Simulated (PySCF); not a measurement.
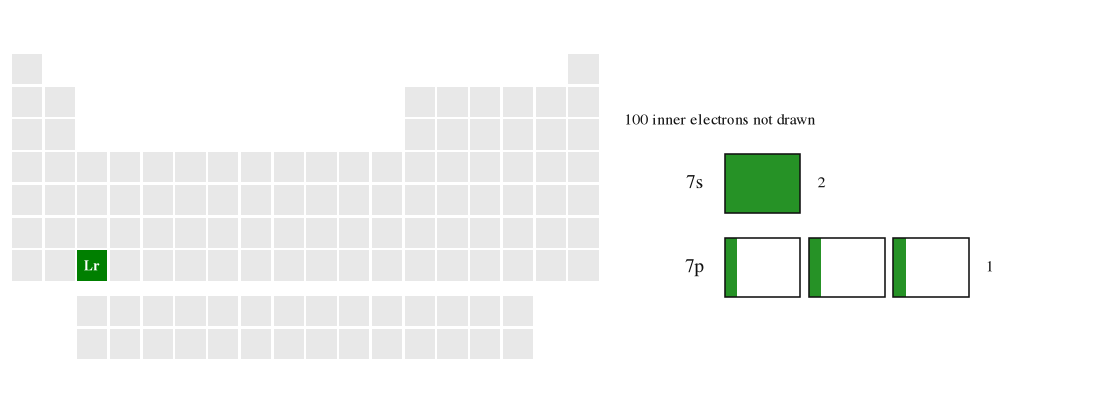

**Figure 1.** Left, the place of lawrencium in the periodic table; right, the outer shells of the nominal configuration: a box for each of the 2l + 1 orbitals, shaded by the share of the shell that is filled, with the electron count at the right.

**Lr: atomic calculation**

System: Lr, configuration 1s2 2s2 2p6 3s2 3p6 3d10 4s2 4p6 4d10 4f14 5s2 5p6 5d10 5f14 6s2 6p6 7s2 7p1, multiplicity 2.
Method: unrestricted r2SCAN, cc-pVDZ-X2C, spin-free X2C-1e, Gaussian nucleus (PySCF).

**Input**
```python
from pyscf import gto, scf, dft, mp, cc
import basis_set_exchange as bse
mol = gto.M(atom="Lr 0 0 0", charge=0, spin=1, symmetry="D2h",
            basis=gto.basis.parse(bse.get_basis("cc-pVDZ-X2C", elements=["Lr"], fmt="nwchem")),
            nucmod="G")
mf = dft.UKS(mol, xc="R2SCAN").sfx2c1e()
mf.irrep_nelec = {'Ag': (13, 13), 'B1g': (3, 3), 'B2g': (3, 3), 'B3g': (3, 3), 'Au': (2, 2), 'B1u': (9, 9), 'B2u': (10, 9), 'B3u': (9, 9)}
mf.kernel()
```

The script is an equivalent of what the driver set up; the driver started from orbitals of its own, so the log can be shorter than this script's would be, and it computed the properties (radii, ⟨L²⟩, response) afterwards. It held the occupations shell by shell, which the script's counts by irreducible representation don't always enforce.

Hardware: 1 CPU thread, shared host.

**Output (extracts)**
```
damping factor = 0
level_shift factor = 0
DIIS = <class 'pyscf.scf.diis.CDIIS'>
diis_start_cycle = 1
diis_space = 10
diis_damp = 0
SCF conv_tol = 1e-09
SCF conv_tol_grad = None
number electrons alpha = 52  beta = 51
XC functionals = R2SCAN
    J. W. Furness, A. D. Kaplan, J. Ning, J. P. Perdew, and J. Sun.,  J. Phys. Chem. Lett. 11, 8208-8215 (2020)
    J. W. Furness, A. D. Kaplan, J. Ning, J. P. Perdew, and J. Sun.,  J. Phys. Chem. Lett. 11, 9248-9248 (2020)
    J. W. Furness, A. D. Kaplan, J. Ning, J. P. Perdew, and J. Sun.,  J. Phys. Chem. Lett. 11, 8208-8215 (2020)
    J. W. Furness, A. D. Kaplan, J. Ning, J. P. Perdew, and J. Sun.,  J. Phys. Chem. Lett. 11, 9248-9248 (2020)
cycle= 1 E= -37532.9046354465  delta_E= -0.018  |g|= 0.214  |ddm|= 0.399
cycle= 2 E= -37532.8956504429  delta_E= 0.00899  |g|= 0.359  |ddm|= 0.173
cycle= 3 E= -37532.909794546  delta_E= -0.0141  |g|= 0.00733  |ddm|= 0.104
cycle= 4 E= -37532.9098742859  delta_E= -7.97e-05  |g|= 0.00231  |ddm|= 0.0286
cycle= 5 E= -37532.9099074997  delta_E= -3.32e-05  |g|= 0.000734  |ddm|= 0.0321
cycle= 6 E= -37532.9099079392  delta_E= -4.4e-07  |g|= 3.9e-05  |ddm|= 0.00406
cycle= 7 E= -37532.9099079427  delta_E= -3.44e-09  |g|= 1.19e-05  |ddm|= 0.000449
cycle= 8 E= -37532.9099079427  delta_E= -8.73e-11  |g|= 2.3e-06  |ddm|= 6.2e-05
converged SCF energy = -37532.9099079427  <S^2> = 0.79697379  2S+1 = 2.0464347
```

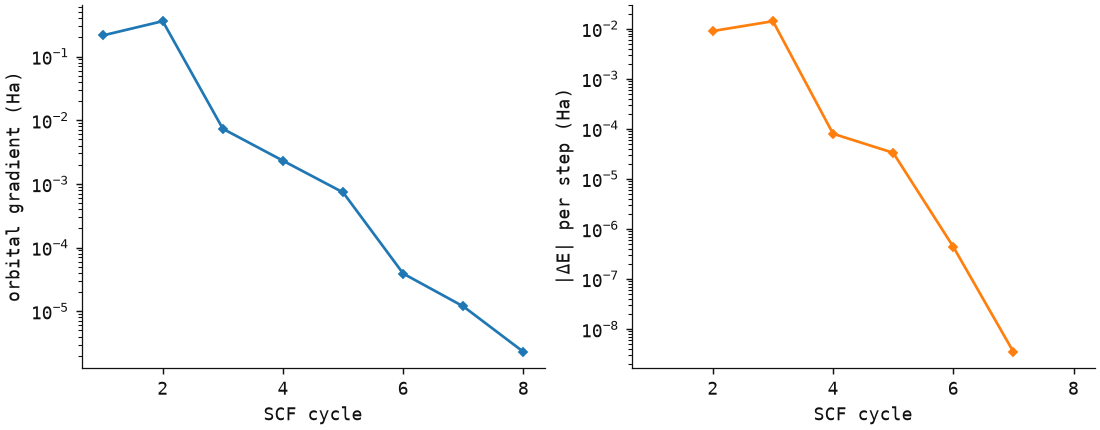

**Figure 2.** Convergence: orbital gradient and change of the energy from step to step (the smallest changes aren't drawn) against the SCF cycle. The residual falls almost steadily, with no more than small rises or pauses. It goes from 0.21 to 2.3×10⁻⁶ in 8 steps.

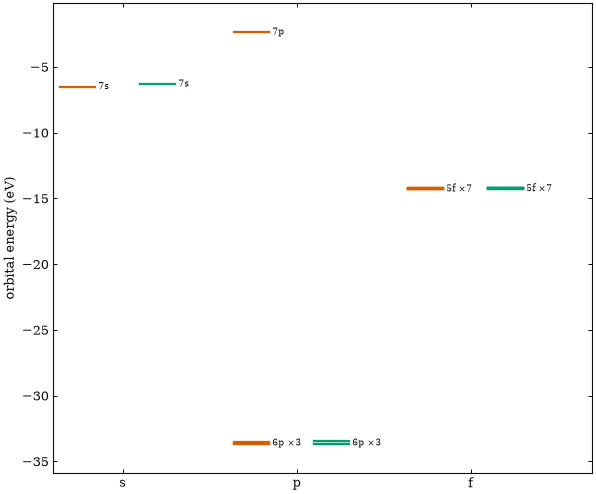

**Figure 3.** Orbital energies of the mean field, from the top down to −33.7 eV, by angular momentum, α spin at the left of each column and β at the right; ×n counts the orbitals under one label. Empty levels that the record names by l alone aren't drawn. The highest filled orbital is 7p α at −2.35 eV, the lowest empty one d α at −2.78 eV.

**Results in brief**

- outcome: converged
- total energy: −37532.9099 hartree
- ⟨S²⟩: 0.797
- ⟨L²⟩: 2.16
- SCF iterations: 8
- CPU time: 4.6 s (integrals apart)

**Remarks**

The driver held the occupations shell by shell, and empty d levels lie below the filled 7p.
